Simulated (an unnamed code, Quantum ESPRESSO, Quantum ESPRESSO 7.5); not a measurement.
**Hf2CS2 MXene, 1 layer: biaxial strain by an ASE script**

Aim: band edges, gap and stiffness of Hf2CS2 MXene, 1 layer under biaxial strain.

Program: Quantum ESPRESSO 7.5. Level of theory: plane-wave DFT, PBE, GBRV ultrasoft pseudopotentials (geometry by the unnamed code with PAW datasets; geometry under PBE). Results are calculated unless marked as measured.

## (1) The structure

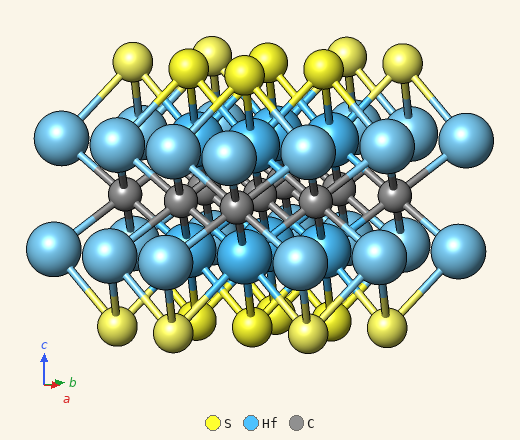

Start, viewed from the side, with the c axis up; sulfur yellow, hafnium blue, carbon grey. 2×2×1 cells are drawn. Some periodic images of atoms are drawn too.

The cell holds 5 atoms: 2 S, 2 Hf and 1 C. Cell: a = 3.289 Å, b = 3.289 Å, c = 21.220 Å, α = 90.0°, β = 90.0°, γ = 120.0°. It derives from Hf2CS2. Vacuum lies along c.

As a file:

```cif
data_structure
_symmetry_space_group_name_H-M 'P 1'
_symmetry_Int_Tables_number 1
_cell_length_a 3.2890
_cell_length_b 3.2890
_cell_length_c 21.2203
_cell_angle_alpha 90.000
_cell_angle_beta 90.000
_cell_angle_gamma 120.000
_cell_volume 198.80
loop_
_atom_site_label
_atom_site_type_symbol
_atom_site_fract_x
_atom_site_fract_y
_atom_site_fract_z
_atom_site_occupancy
S1 S 0.33333 0.66667 0.35344 1
Hf2 Hf 0.66667 0.33333 0.43884 1
C3 C 0.00000 0.00000 0.50000 1
Hf4 Hf 0.33333 0.66667 0.56116 1
S5 S 0.66667 0.33333 0.64656 1
```

## (2) Relaxation with the unnamed code

The geometry comes first, from a plane-wave PAW code, so that the later runs on this slab share one structure.

Input file input.yaml:

```yaml
crystal:
  lattice:
    - [3.289, 0.0, 0.0]
    - [-1.6445, 2.848357553, 0.0]
    - [0.0, 0.0, 21.2202985305]
  atoms:
    - { symbol: S, position: [0.3333333333, 0.6666666667, 0.3534351785] }
    - { symbol: Hf, position: [0.6666666667, 0.3333333333, 0.4388438493] }
    - { symbol: C, position: [0.0, 0.0, 0.5] }
    - { symbol: Hf, position: [0.3333333333, 0.6666666667, 0.5611561507] }
    - { symbol: S, position: [0.6666666667, 0.3333333333, 0.6465648215] }
kpoints:
  mp_grid: { grid: [12, 12, 1] }
hamiltonian:
  xc: pbe
scf:
  occupations: { method: fermi_dirac, width: 0.05 }
  convergence: { dr2_threshold: 1.0e-08 }
efield:
  axis: 3
  dipole_correction: true
  ramp_position: 0.97
  ramp_width: 0.04
relax:
  f_tol: 0.01
  cell: { fix: [c, alpha, beta] }
output:
  write_potential: true
  write_density: true
  volumetric_format: npy
```

The run is started by

```bash
> dft run input.yaml --threads 2 --pin off --max-ram 4096MiB --backend cpu --events-out ev --progress --plain --runs-dir out
```

Then come: the script; the script: PBEsol, GBRV ultrasoft; A check by hand. Settings of the main run: cutoff 40 Ry, smearing, fd smearing, smearing width 0.002 Ry, SCF threshold 1.00e-9, maxstep 100, strains (-0.03, -0.015, 0, 0.015, 0.03), filled 20, k 12, k2 12, gbrv-pbe-1.5 potentials, 12×12×1 k-mesh, assume isolated esm, esm bc bc1.

Before running: what should come out for the C11 + C12, heights clamped, PBE, GBRV ultrasoft?

The sheet's biaxial stiffness comes to 295 N/m (PBE, GBRV ultrasoft). The bands overlap at every strain: the sheet is a metal, and edges by band count are no gaps. Heights are clamped under strain, which makes a sheet with several atomic planes too stiff.

```
C11 + C12, heights clamped, PBE, GBRV ultrasoft    : 295 N/m
C11 + C12, heights clamped, PBEsol, GBRV ultrasoft : 284 N/m
```

Zero strain is the PBE cell; under PBEsol the energy is lowest near -1.3 %, so its stiffness is taken away from its own minimum. Semilocal gaps are too small. Spin-orbit coupling is left out; depending on the atoms that carry the levels of interest, it can split and shift them by tenths of an eV to an eV or more.

What the underlying runs cost (Hf2CS2, k-mesh 12×12×1), on shared hosts:

| program | run | level | atoms | cutoff | hardware | wall time |
| --- | --- | --- | --- | --- | --- | --- |
| unnamed code | cell relaxation | PBE | 5 | 420 eV | 2 threads of Arm Neoverse N1 | 91 s |

[Logs are printed without paths, hosts, clocks, repeated set-up lines and the standing remarks that a program may print on its own settings, such as how far it seeks lower states.]

[Hosts, paths, dates, database ids (printed as entryN), source tags and the programs' standing remarks are cut or masked in the printed files.]

[Maps of the electrostatic potential energy from the unnamed code leave out the sawtooth potential of an applied field or a dipole correction, so their vacuum need not be flat; planar profiles and work functions include it.]
